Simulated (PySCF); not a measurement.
## Excited-state calculation, with input and output: C3H5F

C3H5F, computed with TDA CAM-B3LYP/def2-SVPD, vertical, gas phase, core orbitals frozen in the response (PySCF 2.14.0).

The geometry comes from this level: GFN2-xTB, MD frame at 5475 fs, 400 K.

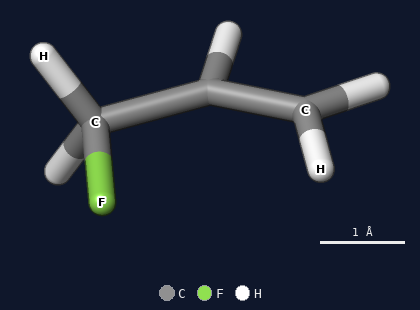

The structure as given in the input (stick view, seen at a tilt).

## Input
```
{"job": {"kind": "uv", "xc": "CAM-B3LYP", "basis": "def2-SVPD", "nstates": 4, "ntriplets": 0, "tda": true}, "charge": 0, "multiplicity": 1}
C      0.055590     1.385222     1.912666
C     -0.904093     0.699662     1.333416
C     -1.034599    -0.644927     0.817601
F      0.311290    -1.167808     0.883567
H      1.087461     1.115640     1.994114
H     -0.107957     2.395037     2.045717
H     -1.807736     1.364607     1.308075
H     -1.669330    -1.266504     1.383335
H     -1.274103    -0.676153    -0.272645
```

The first line tells a small driver script what to run in PySCF; the rest is the geometry in Å.

Launched with:
```bash
OMP_NUM_THREADS=1 python <driver script> task.json out
```

## What the program printed
```
coarse grid: 7448 points
cycle   1  E = -216.7826684011  dE =  4.122e-01  |g| = 5.149e-01  |ddm| = 4.324e+00
cycle   2  E = -216.7536545809  dE =  2.901e-02  |g| = 7.027e-01  |ddm| = 1.224e+00
cycle   3  E = -216.8374820857  dE = -8.383e-02  |g| = 4.948e-02  |ddm| = 5.983e-01
cycle   4  E = -216.8379340322  dE = -4.519e-04  |g| = 2.163e-02  |ddm| = 9.474e-02
cycle   5  E = -216.8380478599  dE = -1.138e-04  |g| = 2.816e-03  |ddm| = 3.340e-02
cycle   6  E = -216.8380500849  dE = -2.225e-06  |g| = 4.641e-04  |ddm| = 6.152e-03
final grid: 72088 points
cycle   7  E = -216.8743479776  dE = -2.112e-05  |g| = 4.089e-03  |ddm| = 4.698e-02
cycle   8  E = -216.8743469322  dE =  1.045e-06  |g| = 5.062e-03  |ddm| = 9.630e-03
cycle   9  E = -216.8743513797  dE = -4.448e-06  |g| = 4.811e-04  |ddm| = 4.319e-03
cycle  10  E = -216.8743514275  dE = -4.778e-08  |g| = 1.070e-04  |ddm| = 7.522e-04
cycle  11  E = -216.8743514304  dE = -2.940e-09  |g| = 2.946e-05  |ddm| = 2.334e-04
cycle  12  E = -216.8743514306  dE = -2.071e-10  |g| = 1.188e-05  |ddm| = 5.329e-05
```

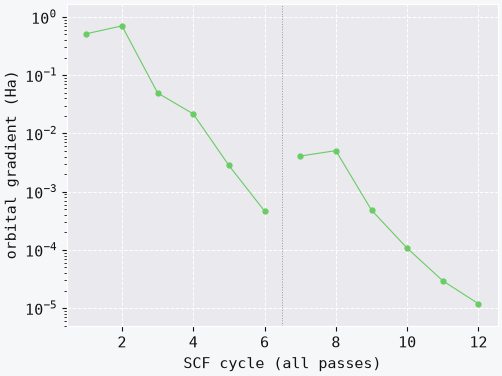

Convergence of the self-consistent field: orbital gradient against the SCF cycle. The dotted line marks the change from a coarse to the final integration grid. The first 6 cycles use a coarse grid, the final grid takes over at cycle 7, and the field converges after 12 cycles in all.

```
converged SCF energy = -216.8743514306

Static polarisability (au): isotropic 38.913, principal 30.100 37.447 49.191

Singlet excitations
state   eV       nm        f      main configurations
  1   7.2906    170.1   0.02346   H->L+1 0.87
  2   8.0032    154.9   0.00428   H-1->L 0.86
  3   8.1117    152.8   0.21189   H->L+2 0.47, H->L 0.32, H->L+3 0.10
  4   8.2303    150.6   0.40695   H->L 0.55, H->L+2 0.25
```

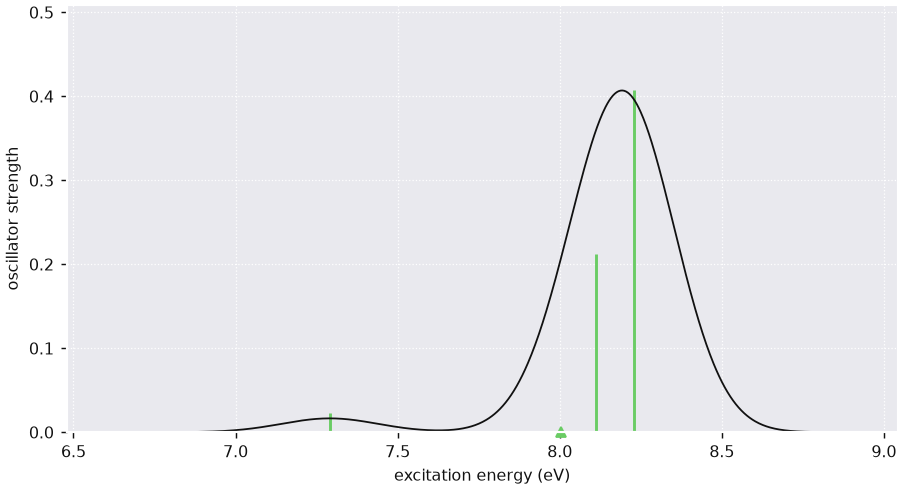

Computed excitations as sticks (degenerate states added up, dark ones marked on the axis), with a Gaussian envelope of 0.35 eV full width at half maximum, scaled to the tallest. Of the 4 states the lowest lies at 7.29 eV (f = 0.023); the strongest line is at 8.23 eV, or 151 nm (f = 0.407).

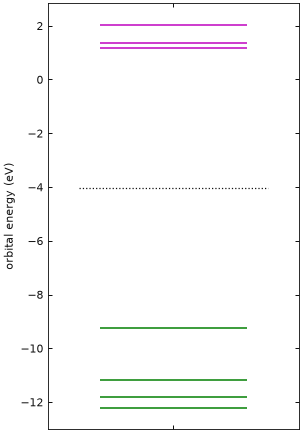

Orbital energies near the frontier; the dotted line parts filled from empty levels, and levels within 0.02 eV of each other stand side by side. Highest filled −9.25 eV, lowest empty 1.18 eV, 10.43 eV apart.

## Summary

| quantity | value |
| --- | --- |
| outcome | converged |
| total energy | −216.874351 hartree |
| HOMO | −9.25 eV |
| LUMO | 1.18 eV |
| dipole moment | 2.10 D |
| mean polarisability | 38.91 a.u. |
| lowest excitation | 7.29 eV |
| hardware | 1 CPU thread, shared host |
| wall time | 3.7 s |
| peak memory | 0.53 GiB |

Hardware used: one thread of Intel Xeon 6985P-C. The machine was shared with other jobs.
